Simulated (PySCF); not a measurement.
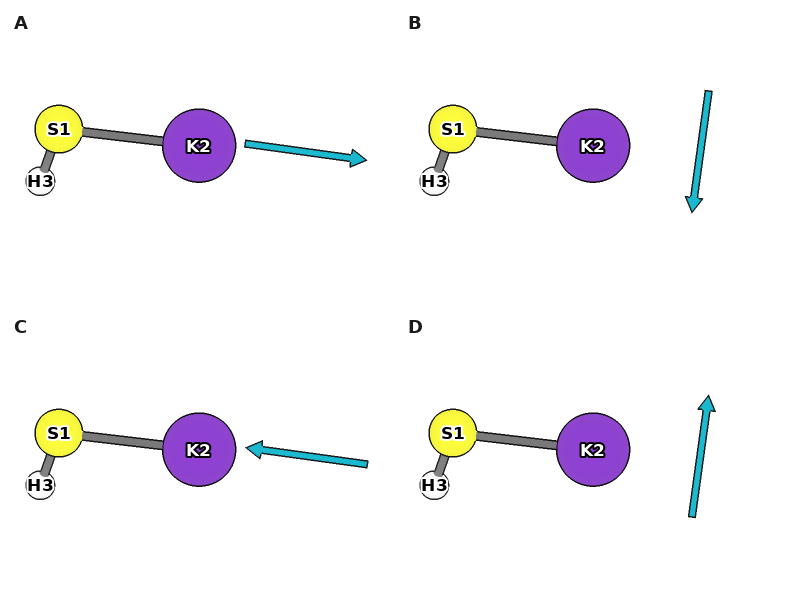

The same molecule four times, each with an arrow. The computed structure is the end point of a GFN2-xTB optimisation. No frequency run is at hand to confirm it as a minimum. Level of theory: B3LYP/def2-SVPD, gas phase (PySCF 2.14.0).

Question: Which arrow points along the dipole moment, from the negative to the positive end?

Answer: A. The dipole moment is 10.35 D; it points from the side of H3 to the side of K2 (the outermost atoms at the two ends).

The geometry is semi-empirical. Around K such bond lengths and angles can be off by a tenth of an ångström or more and by several degrees, and values that hang on the shape move with them.

Time and hardware: the TDDFT B3LYP/def2-SVPD run behind this (3 atoms in its input) took 1.3 s (wall time) on one thread (processor not recorded).
